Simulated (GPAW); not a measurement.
# CuCl2: property calculation

CuCl2, multiplicity 2, computed with PBE/real-space grid, UKS, scalar-relativistic datasets (GPAW 26.7.0).

The geometry comes from this level: GFN2-xTB.

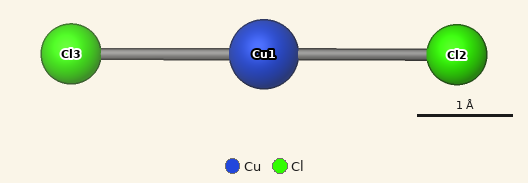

Figure 1. The structure as given in the input (ball-and-stick view, seen at an oblique angle; atoms are numbered from 1 in the order of the input). Sticks mark near contacts. Bond lengths as drawn: Cl–Cu 2.03 Å.

Key numbers:

| quantity | value |
| --- | --- |
| outcome | converged |
| energy relative to the program's reference atoms | −7.7012 eV |
| largest force | 0.504 eV/Å |
| dipole moment | 0.00 D |
| hardware | 1 thread of Intel Xeon @ 2.70GHz, 189 GiB of memory available, shared host |
| wall time | 60 s |
| peak memory | 0.7 GiB |

Further notes kept with the run: fractional occupations.

The input (run.py):
```python
import numpy as np
from ase.io import read
from ase.units import Debye
from gpaw import GPAW

# Atomic positions
atoms = read('cl2cu.xyz')
atoms.center(vacuum=4.5)
atoms.set_initial_magnetic_moments([1.0, 0.0, 0.0])

# GPAW settings
calculator = GPAW(mode='fd',
                  symmetry='off',
                  h=0.18,
                  maxiter=100,
                  occupations={'name': 'fermi-dirac', 'width': 0.01, 'fixmagmom': True},
                  xc='PBE',
                  txt='-')
atoms.calc = calculator

energy = atoms.get_potential_energy()
print(f'Energy: {energy:.5f} eV')
forces = atoms.get_forces()
print('Forces (eV/Ang)')
for symbol, f in zip(atoms.symbols, forces):
    print(f'{symbol:2} {f[0]:9.4f} {f[1]:9.4f} {f[2]:9.4f}')
dipole = atoms.get_dipole_moment() / Debye
print(f'Dipole                  {np.linalg.norm(dipole):.3f} D')
print('Moments:', atoms.get_magnetic_moments().round(3))
```

File cl2cu.xyz:
```
3

Cu    -0.000180    -0.000100    -0.000330
Cl    -0.015280    -0.019280     2.034520
Cl     0.015460     0.019390    -2.034190
```

Launched with:
```bash
python3 -u run.py | tee run.out
```

What the program printed:
```
__  _  _
 | _ |_)|_||  |
 |__||  | ||/\| - 26.7.0

units:  Angstrom and eV
cores:  1
OpenMP: False

Versions:
  Python: 3.12.14
  ASE:    3.29.0
  Numpy:  2.5.5
  Scipy:  1.18.1
  Libxc:  7.0.0

Input parameters:
  mode=FD(),
  h=0.18,
  maxiter=100,
  occupations=Occupations(name='fermi-dirac', width=0.01, fixmagmom=True),
  symmetry=Symmetry(point_group=False, time_reversal=False),
  xc=XC(name='PBE')

Diagonalizing LCAO Hamiltonian
Converting LCAO to fd mode
       .---------------------.
      /|                     |
     / |                     |
    /  |                     |
   /   |                     |
  /    |                     |
 *     |                     |
 |     |                     |
 |     |                     |
 |     |       Cl            |
 |     |                     |
 |     |       Cu            |
 |     |                     |
 |     |       Cl            |
 |     |                     |
 |     |                     |
 |     .---------------------.
 |    /                     /
 |   /                     /
 |  /                     /
 | /                     /
 |/                     /
 *---------------------*

Atoms  # Å, Bohr magnetons
|   | symbol |        x |        y |        z |    initial magnetic moments |
|---|--------|----------|----------|----------|-----------------------------|
| 0 |     Cu | 4.515100 | 4.519180 | 6.533860 | ( 0.0000,  0.0000,  1.0000) |
| 1 |     Cl | 4.500000 | 4.500000 | 8.568710 | ( 0.0000,  0.0000,  0.0000) |
| 2 |     Cl | 4.530740 | 4.538670 | 4.500000 | ( 0.0000,  0.0000,  0.0000) |

Unit cell  # Å
| periodic |        x |        y |         z |   lengths |    angles |
|----------|----------|----------|-----------|-----------|-----------|
|       no | 9.030740 | 0.000000 |  0.000000 |  9.030740 | 90.000000 |
|       no | 0.000000 | 9.038670 |  0.000000 |  9.038670 | 90.000000 |
|       no | 0.000000 | 0.000000 | 13.068710 | 13.068710 | 90.000000 |

Number of symmetries: 1
Symmetry operations  # r_c * U_cc + t_c -> r_c
|   | kind |            matrix            |
|---|------|------------------------------|
| 0 |  E   |  1, 0, 0,  0, 1, 0,  0, 0, 1 |

BZ-sampling:
  Number of BZ points: 1
  Number of IBZ points: 1

  Monkhorst-Pack size: [1, 1, 1]
  Monkhorst-Pack shift: [0, 0, 0]

K-points  # in reciprocal-cell coordinates
|   |                                coordinates |     weight |
|---|--------------------------------------------|------------|
| 0 | (  0.00000000,   0.00000000,   0.00000000) | 1.00000000 |

Uniform wave function grid shape: (np.int64(51), np.int64(51), np.int64(71))
Spin-components: 2 (collinear spins)
Bands:           17
Projectors:      16
Spin-degeneracy: 1
Datatype:        float64

  Storage: CPU
  Wave functions: 50_230_512 bytes (50_230_512 per core)

Parallelization:
  kpt:    1
  domain: 1
  band:   1

Density:
  Valence electrons: 25.0
  Components: 2
  Grid points: [52 52 72]
  Charge: 0.0  # |e|

Potential:
  Grid points: [52 52 72]

species:
  Cu:
    name:    Copper
    Z:       29.0
    valence: 11
    core:    18
    charge:  0.0  # [|e|]
    file:    Cu.PBE.gz
    compensation charges:
      type: gauss
      rc: 0.33  # [Å]
      lmax: 2
    cutoffs:
      filter: 2.06  # [Å]
      core: 2.43  # [Å]
    projectors
    | kind |    occ | energy [eV] | rcut [Å] |
    |------|--------|-------------|----------|
    |   4s |  1.000 |      -4.609 |    1.164 |
    |   4p |  0.000 |      -0.698 |    1.164 |
    |   3d | 10.000 |      -5.039 |    1.058 |
    |    s |        |      22.603 |    1.164 |
    |    p |        |      26.513 |    1.164 |
    |    d |        |      22.172 |    1.058 |

    Using partial waves for Cu as LCAO basis

  Cl:
    name:    Chlorine
    Z:       17.0
    valence: 7
    core:    10
    charge:  0.0  # [|e|]
    file:    Cl.PBE.gz
    compensation charges:
      type: gauss
      rc: 0.25  # [Å]
      lmax: 2
    cutoffs:
      filter: 1.40  # [Å]
      core: 1.49  # [Å]
    projectors
    | kind |    occ | energy [eV] | rcut [Å] |
    |------|--------|-------------|----------|
    |   3s |  2.000 |     -20.689 |    0.794 |
    |   3p |  5.000 |      -8.594 |    0.794 |
    |    s |        |       6.523 |    0.794 |
    |    p |        |      18.617 |    0.794 |
    |    d |        |       0.000 |    0.794 |

    Using partial waves for Cl as LCAO basis

Reference energy: -70131.350633  # eV

eigensolver:
  PPCG
  Converge bands: occupied
  niter=2

density mixing:
  MSR1-Mixer
  Pratt-step length: 0.05
  Maximum mixing coefficient: 0.75
  Old densities: 10
  SVD Regularization: 0.005
  Good broyden scale: 1.0
  Trust region scale: 1.0
  Backstep threshold: 4.0
  History deletion threshold: 6.0
  Fourier metric: weight=20.0, sigma=0.015

occupation numbers:
  Fixed magnetic moment: 1.000
  Fermi-Dirac:
    width: 0.0100  # eV

FastPoissonSolver using
    Stencil: 6*3+1=19 point O(h^6) finite-difference Laplacian
    FFT axes: []
    FST axes: [np.int64(0), np.int64(1), np.int64(2)]

xc functional:
  name: PBE with 2 nearest neighbor stencil
interpolation: tri-quintic # 5. degree polynomial

Initialization done in: 3.357 s

convergence criteria:
- Maximum [total energy] change in last 3 cyles: 0.0005 eV / valence electron
- Maximum integral of absolute [dens]ity change: 0.0001 electrons / valence electron
- Maximum integral of absolute [eigenst]ate change: 4e-08 eV^2 / valence electron
maximum number of iterations: 100

SCF iterations
|iter     |     time |      energy | eigst |  dens |  magmom |
|---------|----------|-------------|-------|-------|---------|
|iter:   1| 00:00:06 |  -10.052298 | +0.39 |       |  +0.9859|
|iter:   2| 00:00:09 |   -8.787817 | -0.28 | -0.82 |  +0.9866|
|iter:   3| 00:00:12 |   -7.668191 | +0.10 | -0.89 |  +0.9908|
|iter:   4| 00:00:15 |   -7.647685 | -0.78 | -1.16 |  +0.9931|
|iter:   5| 00:00:19 |   -7.696686 | -1.26 | -1.30 |  +0.9991|
|iter:   6| 00:00:22 |   -7.697487 | -1.73 | -1.83 |  +0.9994|
|iter:   7| 00:00:26 |   -7.701100c| -2.56 | -2.07 |  +1.0001|
|iter:   8| 00:00:30 |   -7.701270c| -2.95 | -2.52 |  +1.0001|
|iter:   9| 00:00:33 |   -7.701186c| -3.75 | -2.63 |  +1.0000|
|iter:  10| 00:00:37 |   -7.701205c| -4.25 | -3.17 |  +1.0000|
|iter:  11| 00:00:41 |   -7.701206c| -5.12 | -3.70 |  +1.0000|
|iter:  12| 00:00:44 |   -7.701206c| -5.75 | -4.16c|  +1.0000|
|iter:  13| 00:00:48 |   -7.701206c| -6.30 | -4.38c|  +1.0000|
|iter:  14| 00:00:52 |   -7.701206c| -6.74 | -4.75c|  +1.0000|
|iter:  15| 00:00:56 |   -7.701206c| -7.22 | -5.03c|  +1.0000|
|iter:  16| 00:00:59 |   -7.701206c| -7.60c| -5.76c|  +1.0000|

Converged in 16 steps
SCF loop duration: 55.513 s (3.470 s/step)
Energy contributions relative to reference atoms: (reference = -70131.350633)

Energy contributions:
  Kinetic:          -5.589320
  Coulomb:           1.164669
  Zero:              0.409213
  External:          0.000000
  Xc:               -3.678837
  Entropy:          -0.013863
  Spinorbit:         0.000000
  ----------------------------
  Free energy:      -7.708138
  Extrapolated:     -7.701206

dipole moment: (-0.000098, -0.000055, -0.000498)  # |e|*Ang

Total magnetic moment: (0.000000, 0.000000, 1.000000)

Local magnetic moments
|        x |        y |        z |
|----------|----------|----------|
| 0.000000 | 0.000000 | 0.431992 |  # Cu   0
| 0.000000 | 0.000000 | 0.126967 |  # Cl   1
| 0.000000 | 0.000000 | 0.126953 |  # Cl   2

Fermi levels: -2.615, -7.048
Eigenvalues  # (at kpt = [0.000, 0.000, 0.000])
| band index |      eig [eV] | occ [0-1] |      eig [eV] | occ [0-1] |
|------------|---------------|-----------|---------------|-----------|
|          0 |       -20.974 |     1.000 |       -20.716 |     1.000 |
|        ... |               |           |               |           |
|          5 |        -9.240 |     1.000 |        -9.139 |     1.000 |
|          6 |        -8.663 |     1.000 |        -8.355 |     1.000 |
|          7 |        -8.663 |     1.000 |        -8.355 |     1.000 |
|          8 |        -8.559 |     1.000 |        -8.266 |     1.000 |
|          9 |        -8.556 |     1.000 |        -8.263 |     1.000 |
|         10 |        -7.950 |     1.000 |        -7.781 |     1.000 |
|         11 |        -7.576 |     1.000 |        -7.048 |     0.500 |
|         12 |        -7.575 |     1.000 |        -7.048 |     0.500 |
|         13 |        -1.527 |     0.000 |        -1.458 |     0.000 |
|         14 |        -0.382 |     0.000 |        -0.352 |     0.000 |
|         15 |        -0.382 |     0.000 |        -0.351 |     0.000 |
|         16 |         0.641 |     0.000 |         0.694 |     0.000 |

Gap: 5.521 eV
Transition (v -> c):
  (s=1, k=0, n=12, [0.00, 0.00, 0.00]) -> (s=0, k=0, n=13, [0.00, 0.00, 0.00])
No difference between direct/indirect transitions
vacuum-level: 0.000  # V
Energy: -7.70121 eV

Forces  # eV/Ang
|        x |        y |        z |
|----------|----------|----------|
|  0.00096 |  0.00041 |  0.01516 |  # Cu   0
|  0.00716 |  0.01016 |  0.48802 |  # Cl   1
| -0.00724 | -0.01012 | -0.50429 |  # Cl   2

Force computation time: 0.160  # s
Forces (eV/Ang)
Cu    0.0010    0.0004    0.0152
Cl    0.0072    0.0102    0.4880
Cl   -0.0072   -0.0101   -0.5043
Dipole                  0.002 D
Moments: [0.432 0.127 0.127]
```
